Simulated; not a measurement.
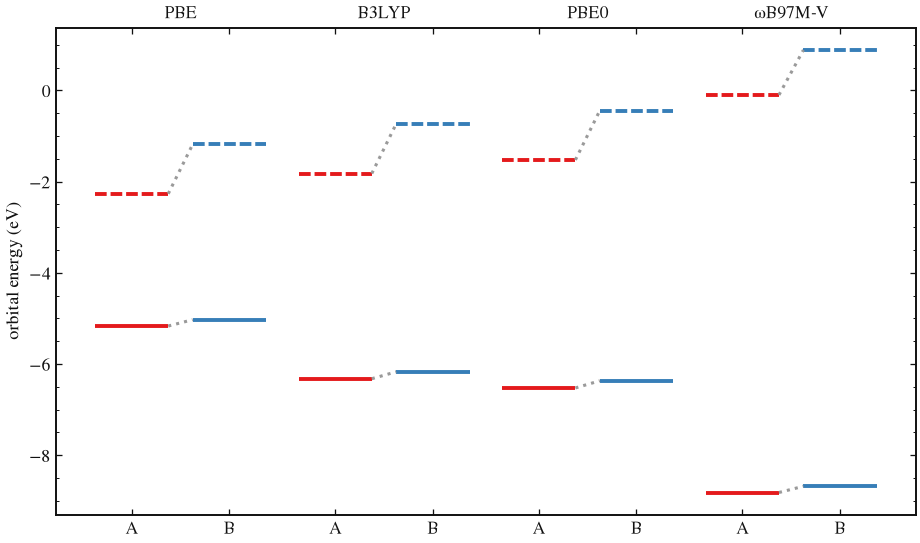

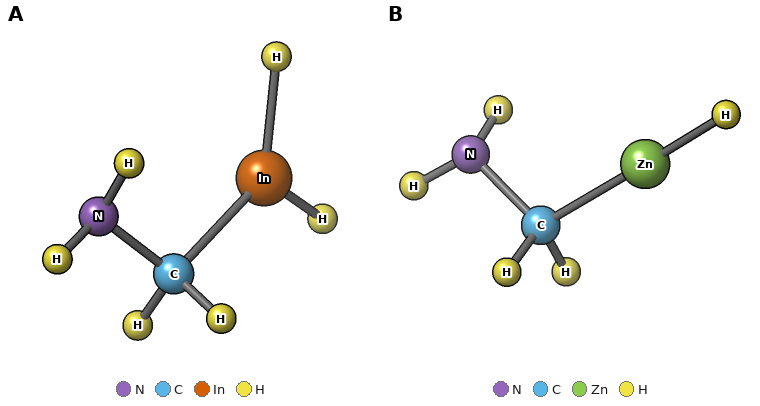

One change: A, CH₆InN (SMILES N[CH2][InH2]), becomes B, CH₅NZn (SMILES N[CH2][ZnH]). InH₂ on C is replaced by ZnH. HOMO (solid) and LUMO (dashed) computed in def2-TZVPP at PBE0-D4/def2-TZVP geometries, both minima by their frequencies, gas phase. Empty levels above zero depend strongly on the basis.

Q: What does the change do to HOMO and LUMO?

A: PBE: the HOMO rises by 0.14 eV, the LUMO rises by 1.08 eV, and the separation goes from 2.90 to 3.84 eV. B3LYP: the HOMO rises by 0.15 eV, the LUMO rises by 1.09 eV, and the separation goes from 4.50 to 5.44 eV. PBE0: the HOMO rises by 0.16 eV, the LUMO rises by 1.08 eV, and the separation goes from 5.00 to 5.93 eV. ωB97M-V: the HOMO rises by 0.14 eV, the LUMO rises by 0.99 eV, and the separation goes from 8.72 to 9.57 eV.

Q: Do the functionals agree on the effect?

A: They agree on the direction for both levels; the HOMO shift lies between 0.14 and 0.16 eV and the LUMO shift between 0.99 and 1.09 eV, while the separations themselves differ by up to 5.8 eV between functionals.

Note: core potentials past krypton; spin-orbit coupling is left out, and with In it can shift these values.
